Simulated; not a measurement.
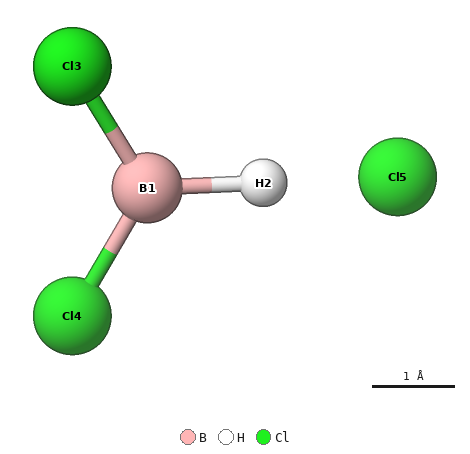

Figure 1. The input geometry (ball-and-stick view, seen at a tilt; atoms are numbered from 1 in the order of the input). Bond lengths as drawn: B–Cl 1.86 Å and B–H 1.44 Å.

**Run report: BHCl₃, geometry relaxation**

BHCl₃, multiplicity 2, computed with UKS revPBE/def2-SVP.

The input holds or restrains some coordinates. It belongs to a series of runs on one base structure; here: pulled along the bonds that form and break, towards end A. Figures and captions count atoms from 1; the log counts them from 0 in places.

**Input**
```yaml
crystal:
  periodic: [false, false, false]
  atoms:
    - { symbol: B, position_ang: [0.0, 0.0, 0.0] }
    - { symbol: H, position_ang: [0.0, 0.0, 1.44] }
    - { symbol: Cl, position_ang: [1.6108, 0.0, -0.93] }
    - { symbol: Cl, position_ang: [-1.6108, 0.0, -0.93] }
    - { symbol: Cl, position_ang: [0.0, 0.0, 3.11] }
magnetization:
  spin_polarized: true
  initial_magnetization: 1
basis:
  gaussian: { orbitals: def2-SVP }
hamiltonian:
  xc: revpbe
relax:
  f_tol: 0.15
  max_steps: 25
  restrain:
    - { distance: [1, 4], at: 2.57, k: 30.0 }
    - { distance: [0, 1], at: 1.19, k: 30.0 }
output:
  orbitals: {}
```

Hardware: 2 threads of Intel Xeon (Sapphire Rapids), 32 GiB of memory available, shared host.

Launch command:
```bash
dft run input.yaml --threads 2 --pin off --max-ram 3072MiB --backend cpu --events-out ev --progress --plain --runs-dir out
```

**Output**
```
The last accepted step is kept in [file] (removed where the run ends without a failure and the disk answers)
Engine: dft, x86_64-unknown-linux-gnu
Functional definition: revPBE
  parameter kappa = 1.245
  parameter beta = 0.06672455060314922
  exchange = pbe_x(kappa = kappa, mu = beta*pi^2/3)
  correlation = pbe_c(beta = beta)
797 factors; their error is unknown
mean field evaluation 1: about -38240.7127 eV, gradient 8.3e0 eV
mean field evaluation 2: about -38240.3071 eV, gradient 1.2e1 eV
mean field evaluation 4: about -38241.2649 eV, gradient 1.0e0 eV
mean field evaluation 8: about -38241.2721 eV, gradient 3.1e-2 eV
mean field evaluation 16: about -38241.2285 eV, gradient 7.5e-5 eV
mean field evaluation 32: about -38239.5866 eV, gradient 4.9e-2 eV
mean field evaluation 64: about -38240.0219 eV, gradient 3.1e0 eV
mean field -38241.22848257 eV, -1405.3392258989 hartree, gradient 1.1e-5 eV, S^2 0.753305; 6 other end points of the search recorded, 0 dependent functions left out
the calculation of the forces begins
reference -38241.22851634 eV, -1405.3392271397 hartree; 29, 28 occupied and 44, 45 virtual orbitals, 797 factors
relax step   1: F+E_penalty+E_count = -38241.22848257 eV  Δ(F+E_penalty+E_count) = +0.000e0 eV  max|allowed force component| = 1.948e0 eV/Å  E_restraint = 13.08750000 eV  max|allowed force component, restraints' pulls added| = 3.510e1 eV/Å  Δτ_max = 0.0000 Å  (174 SCF iters, accepted)
  distance H 1 - Cl 4 = 1.6700 Å
  distance B 0 - H 1 = 1.4400 Å
these checks for a lower state are left out or cut short: starts, cluster_reference, orbital_swaps, neighbouring_geometries, increment
797 factors; their error is unknown
mean field -38241.39197586 eV, -1405.3452341663 hartree, gradient 1.6e-5 eV, S^2 0.751779; 0 other end points of the search recorded, 0 dependent functions left out
the calculation of the forces begins
reference -38241.39200933 eV, -1405.3452353965 hartree; 29, 28 occupied and 44, 45 virtual orbitals, 797 factors
relax step   2: F+E_penalty+E_count = -38241.39197586 eV  Δ(F+E_penalty+E_count) = -1.635e-1 eV  max|allowed force component| = 1.611e0 eV/Å  E_restraint = 4.16555049 eV  max|allowed force component, restraints' pulls added| = 1.782e1 eV/Å  Δτ_max = 0.1950 Å  (41 SCF iters, accepted)
  distance H 1 - Cl 4 = 2.0474 Å
  distance B 0 - H 1 = 1.2580 Å
these checks for a lower state are left out or cut short: starts, cluster_reference, orbital_swaps, neighbouring_geometries, increment
797 factors; their error is unknown
mean field -38241.43409369 eV, -1405.3467819681 hartree, gradient 6.9e-6 eV, S^2 0.751492; 0 other end points of the search recorded, 0 dependent functions left out
the calculation of the forces begins
reference -38241.43412688 eV, -1405.3467831878 hartree; 29, 28 occupied and 44, 45 virtual orbitals, 797 factors
relax step   3: F+E_penalty+E_count = -38241.43409369 eV  Δ(F+E_penalty+E_count) = -4.212e-2 eV  max|allowed force component| = 1.405e0 eV/Å  E_restraint = 0.53607600 eV  max|allowed force component, restraints' pulls added| = 6.767e0 eV/Å  Δτ_max = 0.2000 Å  (51 SCF iters, accepted)
  distance H 1 - Cl 4 = 2.3871 Å
  distance B 0 - H 1 = 1.2379 Å
these checks for a lower state are left out or cut short: starts, cluster_reference, orbital_swaps, neighbouring_geometries, increment
797 factors; their error is unknown
mean field evaluation 96: about -38241.4336 eV, gradient 1.4e-3 eV
mean field -38241.43359405 eV, -1405.3467636067 hartree, gradient 7.2e-6 eV, S^2 0.751465; 0 other end points of the search recorded, 0 dependent functions left out
the calculation of the forces begins
reference -38241.43362766 eV, -1405.3467648418 hartree; 29, 28 occupied and 44, 45 virtual orbitals, 797 factors
relax step   4: F+E_penalty+E_count = -38241.43359405 eV  Δ(F+E_penalty+E_count) = +4.996e-4 eV  max|allowed force component| = 7.288e-1 eV/Å  E_restraint = 0.00549208 eV  max|allowed force component, restraints' pulls added| = 3.440e-1 eV/Å  Δτ_max = 0.1260 Å  (55 SCF iters, accepted)
  distance H 1 - Cl 4 = 2.5538 Å
  distance B 0 - H 1 = 1.2001 Å
these checks for a lower state are left out or cut short: starts, cluster_reference, orbital_swaps, neighbouring_geometries, increment
797 factors; their error is unknown
mean field -38241.44566734 eV, -1405.3472072918 hartree, gradient 1.3e-6 eV, S^2 0.751480; 0 other end points of the search recorded, 0 dependent functions left out
the calculation of the forces begins
reference -38241.44570112 eV, -1405.3472085333 hartree; 29, 28 occupied and 44, 45 virtual orbitals, 797 factors
relax step   5: F+E_penalty+E_count = -38241.44566734 eV  Δ(F+E_penalty+E_count) = -1.207e-2 eV  max|allowed force component| = 5.618e-1 eV/Å  E_restraint = 0.00346245 eV  max|allowed force component, restraints' pulls added| = 5.784e-2 eV/Å  Δτ_max = 0.0356 Å  (57 SCF iters, accepted)
  distance H 1 - Cl 4 = 2.5642 Å
  distance B 0 - H 1 = 1.2040 Å
797 factors; their error is unknown
mean field evaluation 128: about -38241.4457 eV, gradient 1.3e-2 eV
mean field evaluation 160: about -38241.4340 eV, gradient 1.1e0 eV
```

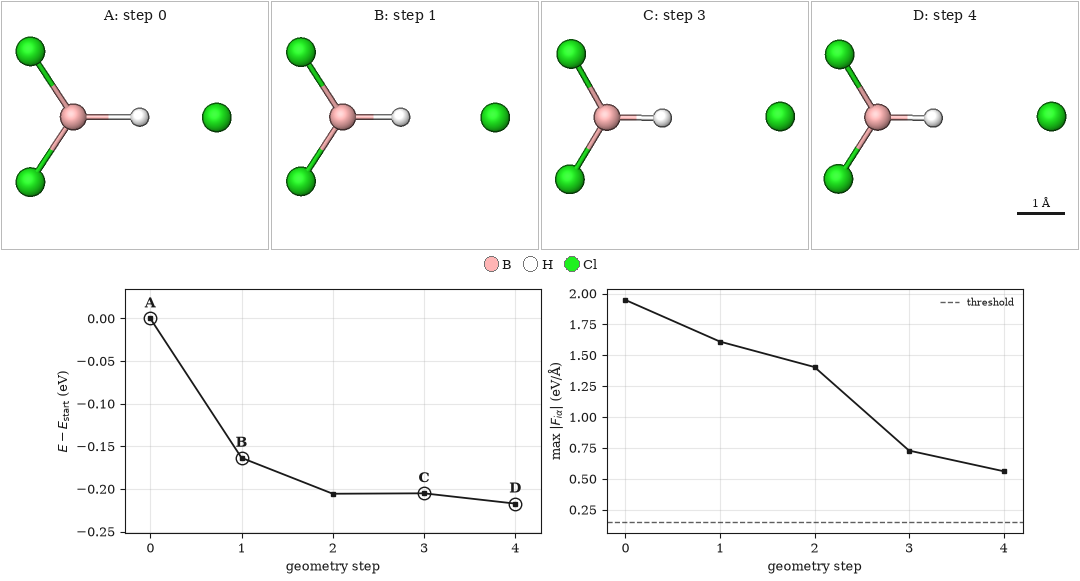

Figure 2. Frames of the restrained relaxation (ball-and-stick view, seen at a tilt) above the curves, on which the letters mark them (the first geometry is step 0 here and step 1 in the log).

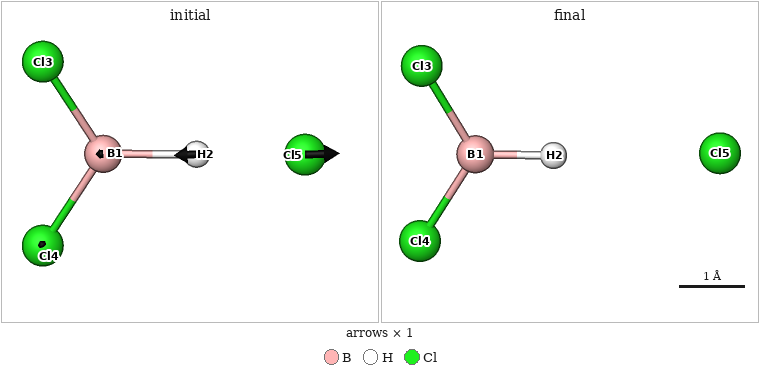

Figure 3. Before (left) and after (right) the restrained relaxation, at one scale (ball-and-stick view, seen at a tilt). The black arrows give the displacements, at true length. The largest move after the best rigid fit is that of Cl5, 0.54 Å. By element the largest moves are Cl 0.54 Å, H 0.36 Å, B 0.12 Å. Among the contacts that change: B1–H2 1.440 → 1.204 Å, B1–Cl3 1.860 → 1.748 Å. Among the angles that change: Cl3–B1–Cl4 120.0° → 122.6°. Over 4 geometry steps the energy falls by 0.217 eV. The largest force component goes from 1.9 to 0.56 eV/Å. (Atoms are counted from 1 in the order of the input.)

```
mean field -38241.44566734 eV, -1405.3472072918 hartree, gradient 1.3e-6 eV, S^2 0.751480; 9 other end points of the search recorded, 0 dependent functions left out
the calculation of the forces begins
reference -38241.44570112 eV, -1405.3472085333 hartree; 29, 28 occupied and 44, 45 virtual orbitals, 797 factors
Total energy: -38241.44570112 eV, -1405.3472085333 hartree
Atom 0 at    -0.005855     0.002020    -0.120726 Å, force     0.003089    -0.003152    -0.363478 eV/Å
Atom 1 at    -0.018481     0.010147     1.083225 Å, force    -0.000721     0.002844     0.561798 eV/Å
Atom 2 at     1.535492    -0.003451    -0.945173 Å, force    -0.002001    -0.000141    -0.006128 eV/Å
Atom 3 at    -1.531461    -0.003449    -0.974417 Å, force     0.002131    -0.000163    -0.007161 eV/Å
Atom 4 at     0.020304    -0.005267     3.647091 Å, force    -0.002499     0.000612    -0.185031 eV/Å
Dipole moment:    -0.002223     0.000711    -0.286340 e Å
```

**Trajectory as extended XYZ (Å, eV, eV/Å), 5 frames, from step=1 to step=5**
```
5
Properties=species:S:1:pos:R:3:forces:R:3 step=1 energy=-38241.22848
B     0.0000    0.0000    0.0000    0.0000   0.0000  -1.4590
H     0.0000    0.0000    1.4400    0.0000   0.0000  -0.5998
Cl    1.6108    0.0000   -0.9300   -1.9475   0.0000   1.3040
Cl   -1.6108    0.0000   -0.9300    1.9475   0.0000   1.3040
Cl    0.0000    0.0000    3.1100    0.0000   0.0000  -0.5492
5
Properties=species:S:1:pos:R:3:forces:R:3 step=2 energy=-38241.39198
B     0.0000    0.0000   -0.0130    0.0000   0.0000  -1.6107
H     0.0000    0.0000    1.2450    0.0000   0.0000  -0.1045
Cl    1.5927    0.0000   -0.9172   -1.5758   0.0000   0.9780
Cl   -1.5927    0.0000   -0.9172    1.5758   0.0000   0.9780
Cl    0.0000    0.0000    3.2924    0.0000   0.0000  -0.2407
5
Properties=species:S:1:pos:R:3:forces:R:3 step=3 energy=-38241.43409
B    -0.0010    0.0004   -0.1326    0.0056  -0.0002   1.4048
H    -0.0027    0.0013    1.1053    0.0007   0.0005   0.1568
Cl    1.5301   -0.0005   -0.8854    0.8304  -0.0002  -0.6312
Cl   -1.5296   -0.0005   -0.8897   -0.8360  -0.0002  -0.6371
Cl    0.0032   -0.0008    3.4924   -0.0007   0.0002  -0.2933
5
Properties=species:S:1:pos:R:3:forces:R:3 step=4 energy=-38241.43359
B    -0.0063    0.0060   -0.1364    0.0030  -0.0386   0.0400
H    -0.0179    0.0089    1.0636   -0.0081   0.0186   0.7288
Cl    1.5463   -0.0048   -0.9113    0.1726   0.0096  -0.2834
Cl   -1.5429   -0.0049   -0.9430   -0.1645   0.0096  -0.2811
Cl    0.0208   -0.0052    3.6171   -0.0030   0.0009  -0.2043
5
Properties=species:S:1:pos:R:3:forces:R:3 step=5 energy=-38241.44567
B    -0.0059    0.0020   -0.1207    0.0031  -0.0032  -0.3635
H    -0.0185    0.0101    1.0832   -0.0007   0.0028   0.5618
Cl    1.5355   -0.0035   -0.9452   -0.0020  -0.0001  -0.0061
Cl   -1.5315   -0.0034   -0.9744    0.0021  -0.0002  -0.0072
Cl    0.0203   -0.0053    3.6471   -0.0025   0.0006  -0.1850
```

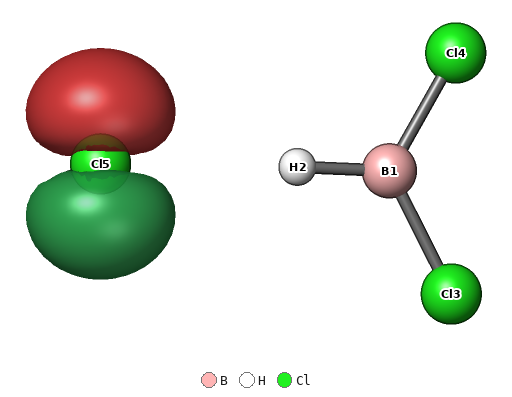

Figure 4. The HOMO (α) at ±0.2 Å⁻³ᐟ² (green and red are the two phases), seen at a tilt. Its energy is −7.43 eV.

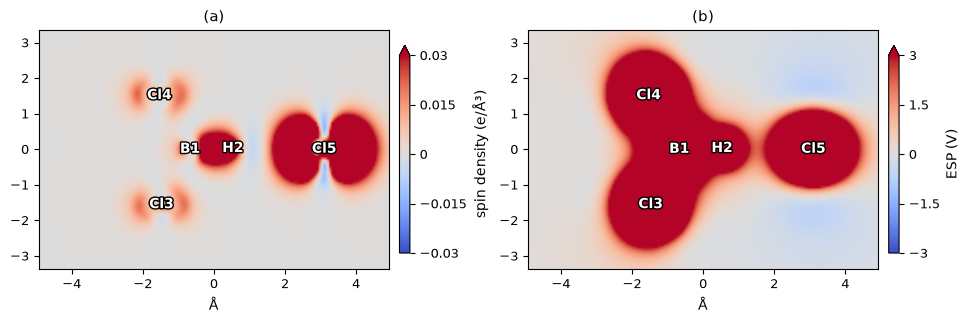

Figure 5. (a) spin density; (b) electrostatic potential on the molecular plane. The section cuts through B, H and Cl sites. The unpaired spin (1 electron) lies mostly on Cl5 (about 0.9), in electrons by Hirshfeld's partition.

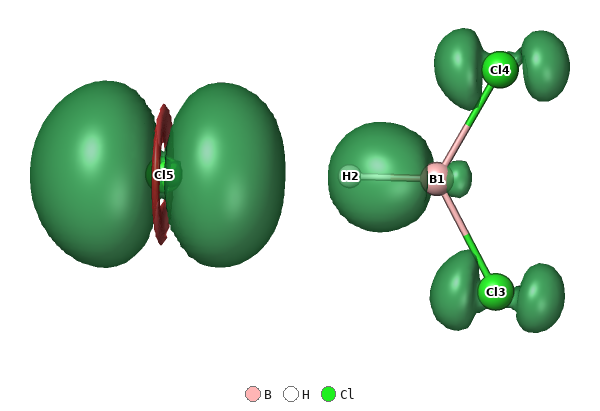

Figure 6. Isosurfaces of the spin density (α minus β) at +0.008 (green) and −0.008 e/Å³ (red), seen face on. The unpaired spin (1 electron) lies mostly on Cl5 (about 0.9), in electrons by Hirshfeld's partition.

**Summary**

| quantity | value |
| --- | --- |
| outcome | converged under the restraints of the input |
| total energy | −38241.4457 eV |
| mean-field energy | −38241.4457 eV |
| ⟨S²⟩ | 0.751 |
| largest force (length of the vector) at the end, held atoms and coordinates included | 0.562 eV/Å |
| wall time | 15 s (CPU time 29 s) |
| peak memory | 0.18 GiB |
